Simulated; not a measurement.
# BP (honeycomb multilayer): converging the G0W0 gap

Aim: see how the G0W0 gap of BP (honeycomb multilayer) on PBE moves with empty bands and screening cutoff, and what each rung costs.

Calculated with an electronic-structure code; G0W0 on PBE, plane waves, PAW; PAW set soft_1.

### 1. Set-up

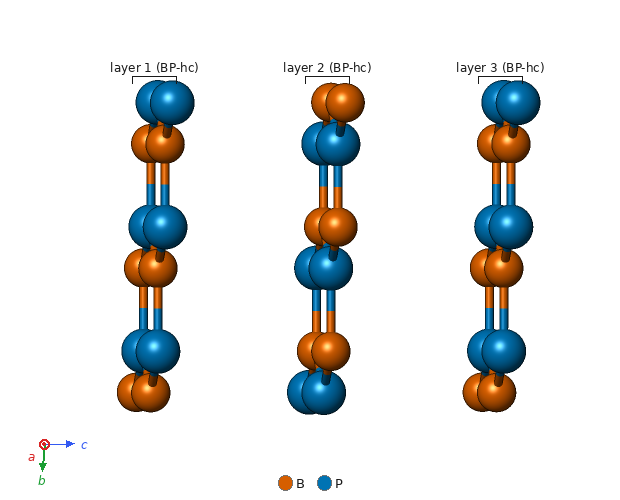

The cell as given, from the side, with the c axis across the page (boron orange, phosphorus blue). 2×3×1 cells are drawn.

The cell holds 6 atoms: 3 B and 3 P. Cell: a = 3.202 Å, b = 3.202 Å, c = 38.700 Å, α = 90.0°, β = 90.0°, γ = 120.0°. Regions: layer 1 (BP-hc), 2 atoms (1 B and 1 P); layer 2 (BP-hc), 2 atoms (1 B and 1 P); layer 3 (BP-hc), 2 atoms (1 B and 1 P). Vacuum lies along c.

The structure was relaxed with PBE-D3(BJ). The runs that relaxed it are not among those shown. The Coulomb interaction is cut off across the vacuum.

### 2. 168 empty bands, screening to 36 eV

G0W0 replaces the xc potential by the self-energy, built once from these orbitals. Only a window of levels is corrected, while the sums run over the empty bands that the input names. This step takes PAW set soft_1 files.

Contents of input.yaml:

```yaml
crystal:
  lattice:
    - [3.2018234382, 0.0, 0.0]
    - [-1.6009117191, 2.7728604359, 0.0]
    - [0.0, 0.0, 38.7]
  atoms:
    - { symbol: B, position: [0.3333333333, 0.6666666667, 0.3999521592] }
    - { symbol: P, position: [0.6666666667, 0.3333333333, 0.3999618847] }
    - { symbol: B, position: [0.6666666667, 0.3333333333, 0.5] }
    - { symbol: P, position: [0.3333333333, 0.6666666667, 0.5] }
    - { symbol: B, position: [0.3333333333, 0.6666666667, 0.6000478408] }
    - { symbol: P, position: [0.6666666667, 0.3333333333, 0.6000381153] }
  periodic: [true, true, false]
kpoints:
  mp_grid: { grid: [6, 6, 1] }
hamiltonian:
  xc: pbe
  pseudopotentials: { kind: paw, paw: { folder: soft_1 } }
scf:
  occupations: { method: fixed }
gw:
  n_empty_bands: 168
  ecut_chi: 36
  qp_bands: [v2, c2]
  qp_kpoints: band_edges
  screening: { model: contour_deformation }
```

Started as:

```
$ dft run input.yaml --threads 8 --pin off --max-ram 17510MiB --backend cpu --events-out ev --progress --plain --runs-dir out
```

Numbers of over 12 decimals in the logs are rounded to 6 here.

The log of the run:

```text
Engine: dft, aarch64-unknown-linux-gnu
Pseudopotentials: kind: paw
Pseudopotential: B, paw, valence charge 3, recommended cutoff 420 eV (normal), soft_1/B.paw
Pseudopotential: P, paw, valence charge 5, recommended cutoff 420 eV (normal), soft_1/P.paw
Functional definition: PBE
  parameter kappa = 0.804
  parameter beta = 0.066725
  exchange = pbe_x(kappa = kappa, mu = beta*pi^2/3)
  correlation = pbe_c(beta = beta)
Crystal: 6 atoms, lattice volume = 343.587 Å³
Basis set: ecut = 420 eV, 6801 PW (Γ)
Bands: 18, of which v1, the nominal top of the filled ones, is band 12 counted from 1 (11 counted from 0)
Symmetry: 12 space group operations
Space group: P-6m2 (ITA 187), of the structure as read, at distance tolerance 7.0e-5 Å
k-points: 7 of 36 (time reversal used)
Non-local potential: B, projectors of the file, l = 0: 2, l = 1: 2, l = 2: 1
Non-local potential: P, projectors of the file, l = 0: 2, l = 1: 2, l = 2: 1
PAW form: soft (Blöchl's): semilocal exchange-correlation on the pseudo side does not see the compensation charge
PAW one-centre angular grid: B, 110 points (default); XC on 64 Gauss nodes
PAW one-centre angular grid: P, 110 points (default); XC on 64 Gauss nodes
Initial density: superposition of atomic densities (neutral atoms: chi_scale 0, normalization atom)
Initial wavefunctions: pseudopotential atomic-orbital guess
Functional: x = pbe(κ = 0.804, μ = 0.219515), c = pbe(β = 0.066725)
SCF iter   1: F=—  HF=-2737.389194 eV  |F-HF|=—  |Δ(HF+E_count)|=         —  Δρ=4.22e-2  dr2=7.29e0  ethr=3.10e-3  ⟨swp⟩=7.4  Hψ=906  notcnv=0  defer=16
preconditioner: auto → Resta (q_TF=auto, 1.751 Å⁻¹)  ε∞=1.9  [insulator: Δε(μ)=0.004 eV  Ē_g=10.166 eV  n_scr=20 (ndim 8)  ℏωp=9.8 eV  f_vac=0.672  ε∞_Penn≈1.9  vacuum switching on, ρ_ref=7.5e-3 e/Å³]
SCF iter   2: F=—  HF=-2735.237390 eV  |F-HF|=—  |Δ(HF+E_count)|=    2.15e0  Δρ=1.68e-2  dr2=8.61e-1  ethr=3.10e-3  ⟨swp⟩=4.6  Hψ=391  notcnv=0  defer=21
SCF iter   3: F=—  HF=-2734.993170 eV  |F-HF|=—  |Δ(HF+E_count)|=   2.44e-1  Δρ=6.02e-3  dr2=1.03e-1  ethr=3.10e-3  ⟨swp⟩=3.1  Hψ=247  notcnv=0  defer=24
SCF iter   4: F=—  HF=-2734.972442 eV  |F-HF|=—  |Δ(HF+E_count)|=   2.07e-2  Δρ=9.01e-4  dr2=2.01e-3  ethr=4.28e-4  ⟨swp⟩=4.3  Hψ=334  notcnv=0  defer=27
SCF iter   5: F=—  HF=-2734.973942 eV  |F-HF|=—  |Δ(HF+E_count)|=   1.50e-3  Δρ=1.93e-4  dr2=3.22e-4  ethr=8.36e-6  ⟨swp⟩=3.9  Hψ=273  notcnv=0  defer=28
SCF iter   6: F=—  HF=-2734.973937 eV  |F-HF|=—  |Δ(HF+E_count)|=   5.40e-6  Δρ=7.67e-5  dr2=3.28e-5  ethr=1.34e-6  ⟨swp⟩=3.9  Hψ=252  notcnv=0  defer=28
SCF iter   7: F=—  HF=-2734.973952 eV  |F-HF|=—  |Δ(HF+E_count)|=   1.55e-5  Δρ=2.53e-5  dr2=3.64e-6  ethr=1.37e-7  ⟨swp⟩=3.0  Hψ=234  notcnv=0  defer=28
SCF iter   8: F=—  HF=-2734.973952 eV  |F-HF|=—  |Δ(HF+E_count)|=   1.70e-7  Δρ=7.07e-6  dr2=1.63e-7  ethr=1.52e-8  ⟨swp⟩=3.3  Hψ=256  notcnv=0  defer=28
SCF iter   9: F=-2734.973952 eV  HF=-2734.973952 eV  |F-HF|=2.50e-8  |Δ(HF+E_count)|=   3.92e-8  Δρ=2.37e-6  dr2=1.59e-8  ethr=4.17e-10  ⟨swp⟩=21.3  Hψ=988  notcnv=0
SCF 1 converged in 9 iterations: F = -2734.973952 eV  dr2 = 1.59e-8
  greatest PAW one-centre occupation: 0.768 electrons in one spin orbital (limit 2), on the P atom at site 3 (counted from 0), in its partial waves of l = 0
NSCF: frozen V_eff on 7 k-points
G₀W₀ screening: q 1/7
[... further progress lines ...]
SCF converged after 9 iterations
Free energy (F): -2734.973952 eV
Harris-Foulkes:  -2734.973952 eV  (|F-HF|=2.50e-8)
Internal energy: -2734.973952 eV  (E = F + TS)
E sigma→0 (E₀):  -2734.973952 eV
Fermi energy:    -5.146090 eV
--- Per-component energies (eV) ---
  E_band       = -268.318278
  E_kinetic    = 354.118384
  E_local      = -35588.986980  (includes V_loc(G=0)·N_el)
  E_nonlocal   = 122.272516
  E_hartree    = 17585.812147
  E_xc         = -315.624758
  E_vxc        = -296.388874  (∫ρ·V_xc dr)
  E_paw        = -1909.269466  (= ΣΔE_a)
  E_vpaw       = -30.954592  (= ΣTr[D̂ρ^β])
  E_aug_tail   = 0.000016  (compensation charges beyond the density's cutoff)
  E_ewald      = 17016.704188
  E_smearing   = -0.000000  (= −TS)
  E_closure    = 0.000000  (closes the sum)
  Σ components = -2734.973952   (vs F -2734.973952, Δ=0.00e0)
--- Band table (eV; the first three rows and the last of 7) ---
  k-point 0: bands = [... 8 lower, -6.7919, -6.7919, -6.7675, -6.7675, -1.4384 (-1.4384°), -0.9131 (-0.9137°), -0.5108, -0.5108, ... 2 higher]
  k-point 1: bands = [... 8 lower, -8.1765, -7.5046, -7.4739, -7.4454, -1.2500 (-1.2500°), -1.1227 (-1.1227°), -1.0792 (-1.0792°), -0.7747 (-0.7748°), ... 2 higher]
  k-point 2: bands = [... 8 lower, -8.3923, -8.1640, -7.5736, -6.9087, -2.1364, -2.0620, -1.9357, -1.8440, ... 2 higher]
  k-point 6: bands = [... 8 lower, -11.3863, -5.3964, -5.3811, -5.1461, -4.2933, -4.0152, -3.9841, 0.3154, ... 2 higher]
  ° read free of the cell's end (the report's vacuum.weakly_bound_levels)
--- G₀W₀: contour deformation, 6 samples at zero and on the imaginary axis and 1 off it, 36 q-points, 168 empty bands' worth ---
  eigenvalues of the whole cell's RPA ε∞ on this k-mesh (on a slab, of 1 + 4πα/V) = 1.2314, 7.3698, 7.3698; static W/v taken at q = 0 is 0.303185
  bands read: the sum over 180 bands ends inside a degenerate multiplet in 1 slot, whose members it reads at an even weight; the widest, k=0: bands 180 to 181 (counted from 1) at 1/2 each
  gw.qp_kpoints: band_edges: 5 of 7 stored k-points solved, in 2 passes; an edge of the gap read off the rows below is read off those points alone
    valence top: of the k-points left out ik 2 came nearest to being solved in a further pass, in band 12 (counted from 1, as in the quasiparticle table): it holds the edge there only if its correction is more favourable than any solved in that band by at least 1.731 eV; those differ by 0.078 eV
    conduction bottom: of the k-points left out ik 2 came nearest to being solved in a further pass, in band 14 (counted from 1, as in the quasiparticle table): it holds the edge there only if its correction is more favourable than any solved in that band by at least 1.784 eV; those differ by 0.705 eV
  `?` marks the rows in doubt; gw_qp.tsv's column doubts and the gw_qp event give each row's grounds
    ik  band        ε_KS         Σx   Σc(E_QP)       V_xc       Z   E_QP_lin       E_QP  E_QP is
     0    11     -6.7675   -17.8091     2.7447   -15.1993  0.6659    -6.6345    -6.6327  root
     0    12     -6.7675   -17.8091     2.7447   -15.1993  0.6659    -6.6345    -6.6327  root
     0    13     -1.4384    -2.8434    -3.1241    -5.9913  0.7251    -1.4145    -1.4146  root
     0    14     -0.9131    -1.7797    -2.4976    -4.2901  0.7258    -0.9003    -0.9003  root
     1    11     -7.4739   -17.7759     2.9256   -14.9257  0.6486    -7.3992    -7.3985  root
     1    12     -7.4454   -17.7964     2.9247   -14.9611  0.6552    -7.3567    -7.3558  root
     1    13     -1.2500    -6.7358    -4.2600   -11.6538  0.6728    -0.4985    -0.5920  root
     1    14     -1.1227    -7.5465    -4.5388   -12.8029  0.6571    -0.2390    -0.4051  root ?
     3    11     -6.2225   -13.6993     1.6431   -12.0456  0.6350    -6.2330    -6.2330  root
     3    12     -5.6757   -14.0756     1.4432   -12.6888  0.6648    -5.6197    -5.6194  root
     3    13     -4.2584    -6.8462    -3.1172   -10.3884  0.6835    -3.8104    -3.8334  root
     3    14     -3.7111    -7.1908    -3.2681   -10.9280  0.6550    -3.2097    -3.2420  root
     5    11     -6.4033   -13.4745     1.6325   -11.8217  0.6227    -6.4236    -6.4235  root
     5    12     -5.8051   -13.7969     1.3505   -12.5042  0.6636    -5.7476    -5.7473  root
     5    13     -3.6276    -7.3160    -3.2727   -11.0817  0.6722    -3.0988    -3.1346  root
     5    14     -3.1291    -7.5588    -3.4895   -11.5758  0.6433    -2.5556    -2.6015  root
     6    11     -5.3811   -12.8796     0.8209   -12.1116  0.6593    -5.3285    -5.3282  root
     6    12     -5.1461   -13.5602     0.9014   -12.7619  0.6682    -5.0439    -5.0430  root
     6    13     -4.2933    -7.6770    -2.8682   -11.0376  0.6709    -3.7663    -3.8009  root
     6    14     -4.0152    -8.6341    -2.7158   -11.8359  0.6746    -3.4964    -3.5292  root
```

Elapsed: 22 s, on 8 threads of Arm Neoverse V1, shared host; peak memory 2.3 GiB.

In the SCF lines HF is the Harris–Foulkes energy and dr2 the Hartree energy of the density residual, in eV; the loop may stop once dr2 is under the threshold and the program's other checks hold. Hψ counts applications of the Hamiltonian.

This step gave:

| Item | Value |
| --- | --- |
| bands summed | 180 |
| plane waves in the screening matrix | 187 |
| q-points in the mesh | 36 |
| G0W0 gap on the mesh | 1.210 eV |
| k of the valence top | 0.3333, 0.3333, 0 |
| k of the conduction bottom | 0, -0.5, 0 |
| starting gap on the mesh | 0.8528 eV |
| Z at the valence top | 0.6682 |
| Z at the conduction bottom | 0.6835 |
| least direct G0W0 gap on the computed points | 1.242 eV |

The gap on the mesh goes from 0.85 eV to 1.21 eV, a correction of +0.36 eV, though a band edge has moved to another state.

### 3. 408 empty bands, screening to 65 eV

Bands and screening cutoff are moved together, since each hides the error of the other.

input.yaml, as its differences from that of step 2:

```diff
@@ -20,5 +20,6 @@
   occupations: { method: fixed }
+  convergence: { dr2_threshold: 1.0e-10 }
 gw:
-  n_empty_bands: 168
-  ecut_chi: 36
+  n_empty_bands: 408
+  ecut_chi: 65.0
   qp_bands: [v2, c2]
```

The log of the run:

```text
[...]
Crystal: 6 atoms, lattice volume = 343.587 Å³
Basis set: ecut = 420 eV, 6801 PW (Γ)
Bands: 18, of which v1, the nominal top of the filled ones, is band 12 counted from 1 (11 counted from 0)
[... 1 set-up line as in the run before ...]
[...]
k-points: 7 of 36 (time reversal used)
[...]
SCF iter   1: F=—  HF=-2737.389194 eV  |F-HF|=—  |Δ(HF+E_count)|=         —  Δρ=4.22e-2  dr2=7.29e0  ethr=3.10e-3  ⟨swp⟩=7.4  Hψ=906  notcnv=0  defer=16
[...]
SCF iter  11: F=-2734.973952 eV  HF=-2734.973952 eV  |F-HF|=2.18e-11  |Δ(HF+E_count)|=  5.28e-10  Δρ=6.74e-8  dr2=1.96e-11  ethr=1.00e-12  ⟨swp⟩=22.7  Hψ=1058  notcnv=0
SCF 1 converged in 11 iterations: F = -2734.973952 eV  dr2 = 1.96e-11
[...]
NSCF: frozen V_eff on 7 k-points
G₀W₀ screening: q 1/7
[... further progress lines ...]
SCF converged after 11 iterations
Free energy (F): -2734.973952 eV
[...]
Internal energy: -2734.973952 eV  (E = F + TS)
E sigma→0 (E₀):  -2734.973952 eV
Fermi energy:    -5.146046 eV
[...]
--- Band table (eV; the first three rows and the last of 7) ---
  k-point 0: bands = [... 8 lower, -6.7918, -6.7918, -6.7674, -6.7674, -1.4383 (-1.4383°), -0.9130 (-0.9136°), -0.5107, -0.5107, ... 2 higher]
  k-point 1: bands = [... 8 lower, -8.1764, -7.5045, -7.4738, -7.4453, -1.2499 (-1.2499°), -1.1226 (-1.1226°), -1.0791 (-1.0791°), -0.7746 (-0.7747°), ... 2 higher]
  k-point 2: bands = [... 8 lower, -8.3922, -8.1640, -7.5735, -6.9087, -2.1363, -2.0619, -1.9356, -1.8439, ... 2 higher]
  k-point 6: bands = [... 8 lower, -11.3862, -5.3964, -5.3810, -5.1460, -4.2933, -4.0151, -3.9840, 0.3156, ... 2 higher]
  ° read free of the cell's end (the report's vacuum.weakly_bound_levels)
[...]
0    11     -6.7674   -17.8091     2.4251   -15.1993  0.6616    -6.9560    -6.9521  root
     0    12     -6.7674   -17.8091     2.4251   -15.1993  0.6616    -6.9560    -6.9521  root
     0    13     -1.4383    -2.8434    -3.1870    -5.9911  0.7243    -1.4773    -1.4775  root
     0    14     -0.9130    -1.7797    -2.5494    -4.2900  0.7258    -0.9520    -0.9523  root
     1    11     -7.4738   -17.7759     2.6306   -14.9257  0.6450    -7.6997    -7.6934  root
     1    12     -7.4453   -17.7963     2.6247   -14.9611  0.6517    -7.6613    -7.6558  root
     1    13     -1.2499    -6.7357    -4.4393   -11.6537  0.6667    -0.7367    -0.7712  root
     1    14     -1.1226    -7.5465    -4.6974   -12.8028  0.6497    -0.5046    -0.5637  root
[...]
6    11     -5.3810   -12.8796     0.5964   -12.1116  0.6527    -5.5559    -5.5526  root
     6    12     -5.1460   -13.5602     0.6588   -12.7618  0.6607    -5.2874    -5.2856  root
     6    13     -4.2933    -7.6770    -3.1125   -11.0377  0.6648    -4.0388    -4.0451  root
     6    14     -4.0151    -8.6341    -2.9812   -11.8359  0.6676    -3.7898    -3.7946  root
```

The job ended after 1.7 min (8 threads; peak memory 6.2 GiB; 13 min of CPU time).

This step gave:

```
bands summed                                 : 420
plane waves in the screening matrix          : 399
q-points in the mesh                         : 36
G0W0 gap on the mesh                         : 1.240 eV
k of the valence top                         : 0.3333, 0.3333, 0
k of the conduction bottom                   : 0, -0.5, 0
starting gap on the mesh                     : 0.8528 eV
Z at the valence top                         : 0.6607
Z at the conduction bottom                   : 0.6783
least direct G0W0 gap on the computed points : 1.240 eV
```

Against the run with 6×6×1 mesh, 168 empty bands, screening to 36 eV, PAW set soft_1 files, the gap moves by +0.03 eV.

### 4. Side by side

Times are wall times on 8 threads of Arm Neoverse V1, shared host, good to a factor of about two.

| mesh | files | frequency | bands summed | cutoff (eV) | start (eV) | G0W0 (eV) | time | host memory (GiB) |
| --- | --- | --- | --- | --- | --- | --- | --- | --- |
| 6×6×1 | PAW set soft_1 | contour deformation | 180 | 36 | 0.853 | 1.210 | 22 s | 2.3 |
| 6×6×1 | PAW set soft_1 | contour deformation | 420 | 65 | 0.853 | 1.240 | 1.7 min | 6.2 |

The parts of the quasiparticle energy at the two band edges (eV; QP = start + Σx + Σc − Vxc):

```
      run               edge  start      Σx     Σc     Vxc     Z     QP
180 bands        valence top  -5.15  -13.56   0.90  -12.76  0.67  -5.04
180 bands  conduction bottom  -4.26   -6.85  -3.12  -10.39  0.68  -3.83
420 bands        valence top  -5.15  -13.56   0.66  -12.76  0.66  -5.29
420 bands  conduction bottom  -4.26   -6.85  -3.33  -10.39  0.68  -4.05
```

 Where G0W0 reorders the edges (180 bands and 420 bands), the two states listed lie further apart at the start than the starting gap.

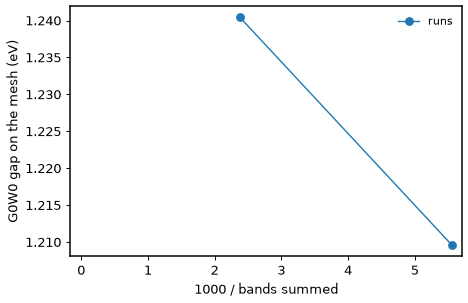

The gap against one over the number of bands.

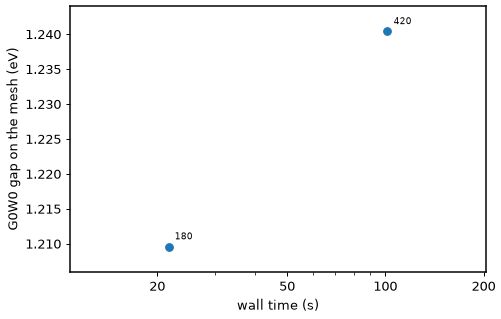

Result against wall time.

### 5. Outcome

| Property | Result |
| --- | --- |
| 180 bands, 36 eV | 1.210 eV |
| 420 bands, 65 eV | 1.240 eV |
| mesh and start | 6×6×1, PBE |

From 180 to 420 bands the gap moves by +0.03 eV while the time grows 4.7-fold. Σc changes by −0.24 eV at the valence top and −0.21 eV at the conduction bottom, so the levels themselves move more than the gap between them. The states at the edges change along the series or lie close to crossing, so no limit is drawn from it. The 6×6×1 mesh misses a band edge: over a band path and its finer mesh (run apart) the PBE gap is 0.81 eV, so the G0W0 gap over the zone may lie about 0.04 eV below its value on the mesh. The mesh in the plane is coarse for a sheet; gap and any exciton binding can still move on denser ones.

[Paths, hosts, dates, memory and timing lines, banners, echoed tables and standing remarks are left out of the program output.]

[Logs are printed without paths, hosts, clocks, repeated set-up lines and the standing remarks that a program may print on its own settings, such as how far it seeks lower states.]

[Runs of the session that timed out or met a known fault of the program may be left out.]

[Cells called generated may have been cut or substituted from an entry of the Crystallography Open Database or the Materials Project.]

[Hosts, paths, dates, database ids (printed as entryN), source tags and the programs' standing remarks are cut or masked in the printed files.]
